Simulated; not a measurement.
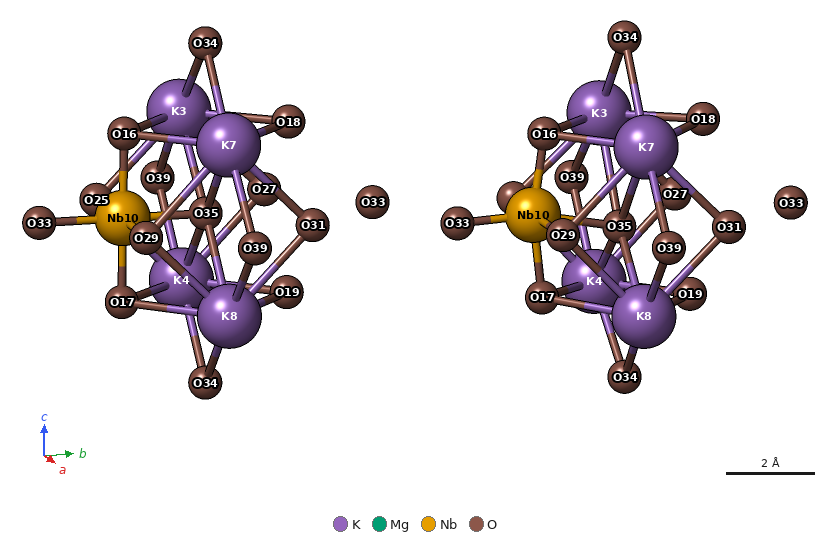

Two geometries of a defect cell of composition K8MgNb6O24, drawn at one scale. One is the start of a relaxation, the other its converged end. A ball-and-stick model of the atoms within 4.2 Å of the atom that moves most (axes of the cell of the calculation (origin shifted)), seen slightly off an axis.

The calculation used DFT, PBEsol, PAW, plane waves. Set-up: plane-wave cutoff 420 eV; k-point mesh 1 × 1 × 1; mesh shifted by (0.25, 0.25, 0.25); collinear spin; atoms relaxed in a fixed cell; force threshold 0.03 eV/Å; at most 80 steps.

Q: Which one is relaxed?

A: The right one is the relaxed one. The atoms of the start lie slightly off their symmetric places, so part of the fall in energy undoes that. The energy falls by 1.417 eV per cell of the calculation in 15 geometry steps. Largest force component: 2 eV/Å at the start, 0.027 eV/Å at the end. O35 moves most: 0.32 Å roughly along [−1 0 −3]. Largest moves by element: O 0.32 Å, K 0.16 Å, Nb 0.15 Å, Mg 0.09 Å. The lattice vectors keep their values. Some distances before and after: K4–O35 2.844 → 2.628 Å, K8–O35 2.836 → 2.638 Å, Nb10–O33 1.998 → 1.800 Å, K8–O19 2.828 → 2.640 Å. Bond angles that change, for instance: O17–Nb10–O35 90.1° → 72.1°, O16–Nb10–O17 178.2° → 164.7°, O33–Nb10–O35 178.9° → 165.6°. The program noted that the starting moments weren't kept. The run took 15 s on 1 × NVIDIA GB200 with 8 threads of Arm Neoverse-V2, peak memory 1.7 GiB.

Limits of the set-up: the periodic images lie only 8.0 Å apart, so the values are limited by the cell's size.
